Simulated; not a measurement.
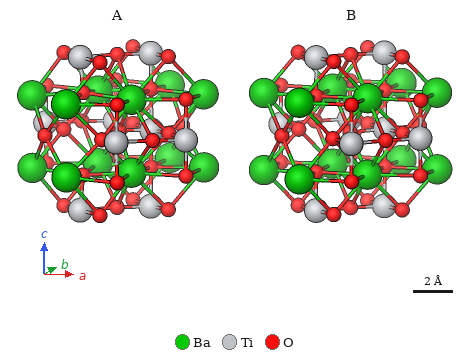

Two geometries of a defect cell of composition Ba₈Ti₇O₂₄ (cell charge −4), drawn at one scale. One is the start of a relaxation, the other its converged end. A ball-and-stick model of the atoms within 5.0 Å of the atom that moves most (axes of the larger cell on standard axes (2 times the calculation's cell) (origin shifted)), seen slightly off an axis.

These are results of DFT, PBEsol, PAW, plane waves, not measurements. Settings: plane-wave cutoff 420 eV; k-point mesh 1 × 1 × 1; mesh shifted by (0.25, 0.25, 0.25); collinear spin; atoms relaxed in a fixed cell; force threshold 0.03 eV/Å; at most 80 steps.

> Which one is relaxed?

Structure A is the relaxed one. The atoms of the start lie slightly off their symmetric places, so part of the fall in energy undoes that. Over 7 geometry steps the energy falls by 3.883 eV per cell of the calculation. Largest force component: 3.8 eV/Å at the start, 0.011 eV/Å at the end. An O atom moves most: 0.22 Å along [2 3 2]. Largest moves by element: O 0.22 Å, Ba 0.19 Å, Ti 0.13 Å. The cell doesn't change. Near-neighbour distances that change, for instance: Ba–O 2.808 → 2.605 Å, Ba–O 2.820 → 2.624 Å, O–Ti 2.019 → 1.832 Å, Ba–O 2.862 → 2.684 Å. Among the angles between lasting bonds that change: Ba–O–Ti 89.3° → 100.8°, Ba–O–Ti 89.4° → 100.4°, Ba–O–Ba 178.9° → 168.2°. The program noted that the starting moments weren't kept. The run took 11 s on 1 × NVIDIA GB300 Max-Q with 8 threads of Arm Neoverse-V2, peak memory 1.9 GiB.

Limits of the set-up: the periodic images lie only 7.9 Å apart, so the values are limited by the cell's size; the cell is charged, on a uniform background, and energies carry no finite-size correction.
